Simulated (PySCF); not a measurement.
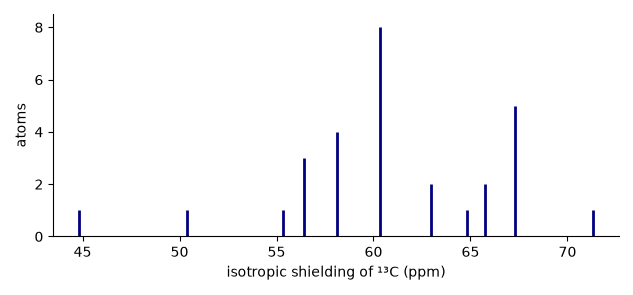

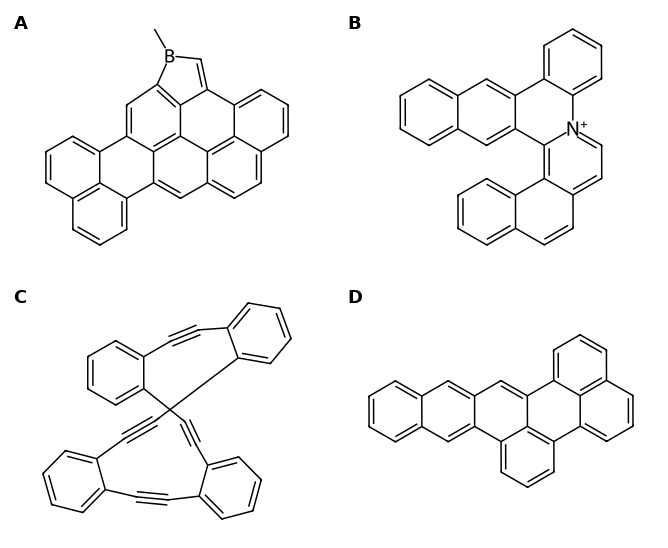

The sticks are computed shieldings of one of the molecules, for one fixed geometry (GFN2-xTB) with near-equal lines merged to their mean. Low shielding means a high chemical shift. Method: GIAO KT3/pcSseg-1 NMR shielding, non-relativistic, gas phase (PySCF 2.14.0).

Which molecule gives this pattern?

B, `c1ccc2cc3c(cc2c1)c1ccccc1[n+]1ccc2ccc4ccccc4c2c31`. Its 29 C atoms give lines at 44.8, 50.4, 55.3, 56.4 (3 atoms), 58.1 (4 atoms), 60.3 (8 atoms), 63.0 (2 atoms), 64.8, 65.8 (2 atoms), 67.3 (5 atoms), 71.3 ppm.

The geometry is semi-empirical. Around B such bond lengths and angles can be off by a tenth of an ångström or more and by several degrees, and values that hang on the shape move with them.

Run times: 4 timed runs behind this (KT3/pcSseg-1 NMR shielding; inputs of 44 to 49 atoms) took 73 s to 4.9 min of wall time each, on 2 threads of various Arm Neoverse and Intel Xeon processors. The hosts were shared, so the times are rough.
